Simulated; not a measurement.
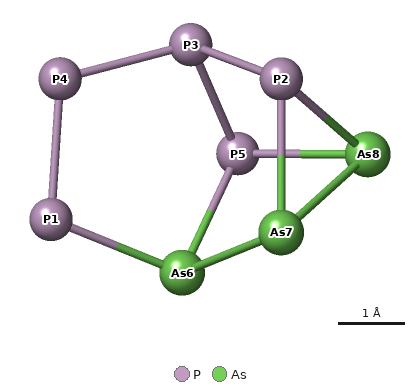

*The structure as given in the input (ball-and-stick view, seen on its broad side; atoms are numbered from 1 in the order of the input).*

Bond lengths as drawn: As–As 2.50 to 2.52 Å, As–P 2.29 to 2.43 Å and P–P 2.16 to 2.26 Å.

**Single-point calculation of As$_{3}$P$_{5}$ (charge −2)**

The run: single-point calculation of As$_{3}$P$_{5}$, charge −2. Method and program: RKS PBE/6-311G**.

The geometry comes from this level: PBE-D4/def2-SVP.

## Input file
```yaml
crystal:
  periodic: [false, false, false]
  atoms:
    - {symbol: P, position_ang: [0.806171, -2.321887, 0.825813]}
    - {symbol: P, position_ang: [0.813314, 1.877208, 0.193664]}
    - {symbol: P, position_ang: [-0.744673, 0.762048, 1.395602]}
    - {symbol: P, position_ang: [0.301820, -0.883076, 2.352019]}
    - {symbol: P, position_ang: [-1.809618, -0.074854, -0.412945]}
    - {symbol: As, position_ang: [-0.053959, -1.529958, -1.147884]}
    - {symbol: As, position_ang: [1.423133, 0.437740, -1.565728]}
    - {symbol: As, position_ang: [-0.736178, 1.732779, -1.640542]}
basis:
  gaussian: {orbitals: "6-311G**"}
total_charge: -2
hamiltonian: {xc: {name: PBE}}
output: {forces: true}
```

Machine: 4 threads of Arm Neoverse V2, 23 GiB of memory available, shared host.

Launched with:
```bash
dft run in.yaml --threads 4 --pin off --events-out ev --progress --plain --max-ram 6963MiB
```

## Log
```
Error: [file] can't be read: No such file or directory (os error 2)
```

## Outcome

| quantity | value |
| --- | --- |
| outcome | refused by the program |

The input was spoiled on purpose: basis. The program refused the input: “[file] can't be read: No such file or directory (os error 2)”

The run behind this (8 atoms in its input) lasted 0.05 s of wall time on 4 threads of Arm Neoverse V2. The machine was shared, so the time is rough. The program was a development build.
